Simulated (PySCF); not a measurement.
## Electronic structure of C₃H₆AlGeN (SMILES [C]1#[N+][AlH2-][CH]=[CH][GeH2]1) in real space

Input file:

```
{"job": {"kind": "hnmr", "xc": "PBE", "basis": {"default": "pcSseg-1", "Ge": "x2c-TZVPall-2c"}, "rel": "so"}, "charge": 0, "multiplicity": 1}
C     -0.883113    -0.736867    -0.450996
N     -0.994353    -1.733276    -1.031328
Al    -0.630946    -2.001842    -2.932587
C     -0.074107    -0.049106    -3.283897
C      0.018211     1.039425    -2.520366
Ge    -0.396966     1.117557    -0.601392
H      0.551440    -3.010197    -2.968587
H     -2.008202    -2.383507    -3.544108
H      0.205979     0.127174    -4.329666
H      0.340957     2.008063    -2.903432
H     -1.592882     1.907570    -0.146035
H      0.722324     1.341793     0.377658
```

Command:

```sh
OMP_NUM_THREADS=1 python heavy_run.py task.json out
```

Geometry: GFN2-xTB.

All numbers below come from PBE/pcSseg-1 Ge:x2c-TZVPall-2c, SCF density, gas phase, X2C in PySCF 2.14.0.

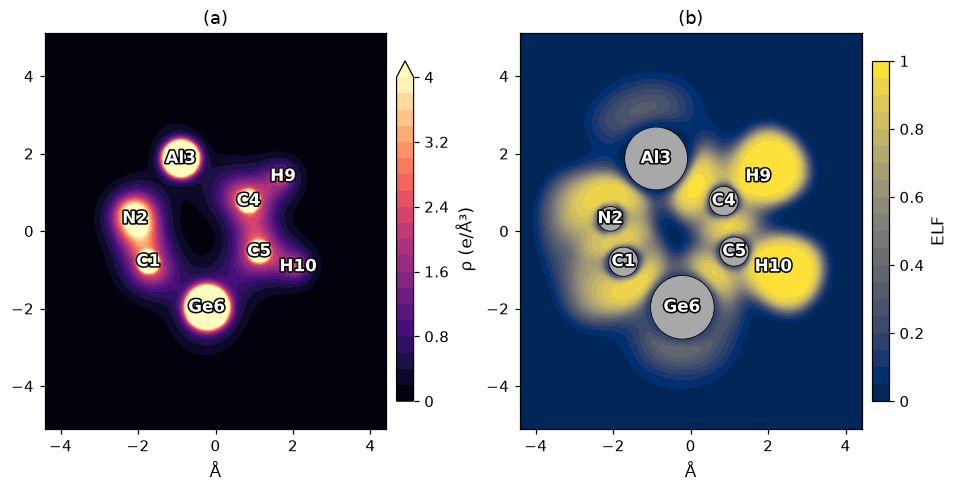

Figure 1. (a) electron density; (b) ELF on the plane of atoms Al3, C4 and C5. Grey discs cover the atomic cores in the ELF map.

What do the fields say about this system?

Answer. The section cuts through C, N, Al, Ge and H sites.
C–N (1.16 Å): the density is about 3.5 e/Å³ at the midpoint; the ELF peaks at about 0.85 between the atoms; a multiple bond.
C–C (1.33 Å): ρ is about 2.2 e/Å³ halfway; the ELF peaks at about 0.90 between the atoms: a multiple bond.
C–Ge (1.92 Å): ρ is about 0.82 e/Å³ halfway; the ELF peaks at about 0.95 in the valence shell of C, 0.7 Å from its nucleus, and is about 0.55 at the midpoint.
Al–N (1.95 Å): the density is about 0.48 e/Å³ at the midpoint; the ELF peaks at about 0.90 in the valence shell of N, 0.6 Å from its nucleus, and is about 0.55 at the midpoint.
C–Al (2.06 Å): ρ at the midpoint is about 0.58 e/Å³; the ELF peaks at about 0.95 between the atoms: a shared but strongly polarised pair.

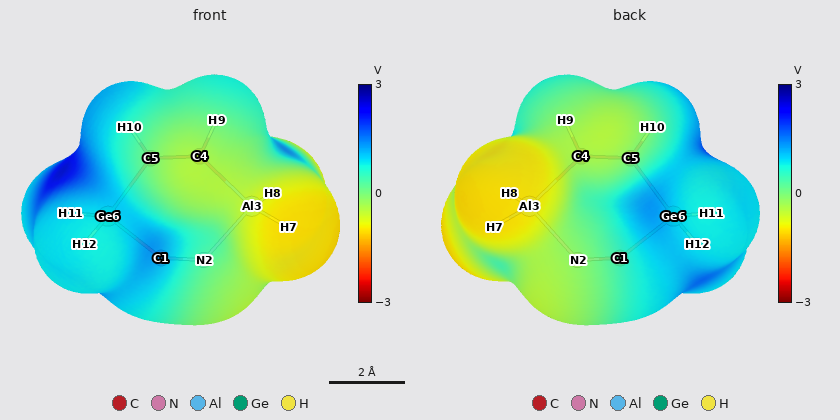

Figure 2. The molecular electrostatic potential painted on the density surface at 0.002 e/bohr³, seen at a tilt and from behind; red is negative and blue positive.

Where is the surface potential most negative and most positive?

Answer. The most negative region (about −1.1 V) lies over H7 and H8, the most positive (about +2.4 V) over Ge6.

Timing: the PBE/pcSseg-1 Ge:x2c-TZVPall-2c NMR shielding run behind this (12 atoms in its input) took 51 s of wall time on one thread of Arm Neoverse V2, with a peak memory of 0.94 GiB. The host was shared with other jobs, which can slow a run.
